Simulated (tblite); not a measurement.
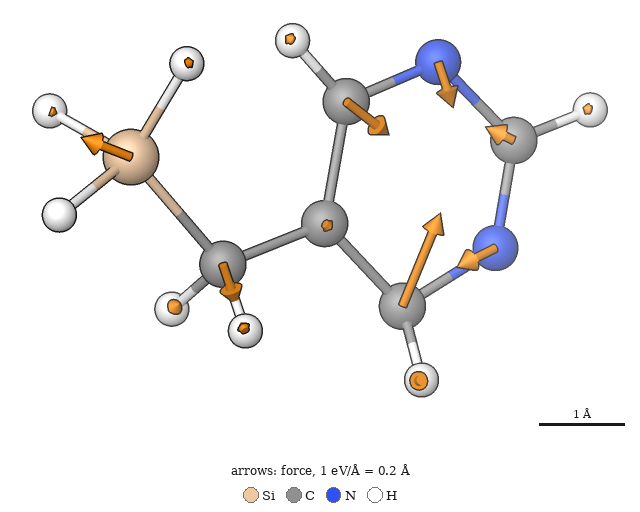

Starting geometry of C5H8N2Si (charge +1, multiplicity 2) with the computed forces as orange arrows. A ball-and-stick model, seen at a tilt.

Level of theory: GFN2-xTB geometry optimisation, gas phase in tblite 0.8.0. 

What follows when this structure is relaxed?

It isn't relaxed: the largest force vector, on a C atom, is 6.18 eV/Å. The final displacements have little in common with the starting forces (cosine between the two patterns 0.19). The atom that moves furthest after the best rigid fit is an H atom (1.52 Å). Largest moves by element: H 1.52 Å, C 0.89 Å, N 0.87 Å, Si 0.46 Å. Among the contacts that change: C–Si 1.835 → 1.996 Å, C–N 1.422 → 1.299 Å, C–N 1.430 → 1.316 Å, C–C 1.482 → 1.413 Å. Among the angles between lasting bonds that change: C–C–N 109.5° → 122.2°, C–Si–H 116.4° → 104.5°, C–C–C 123.0° → 111.5°. Among other motions, torsion angles change about C–C by about 65°, C–Si by about 20°. The energy falls by 46.4 kcal/mol in 142 geometry steps. The run took 1.1 s on 1 thread of Arm Neoverse V1, on a shared host.
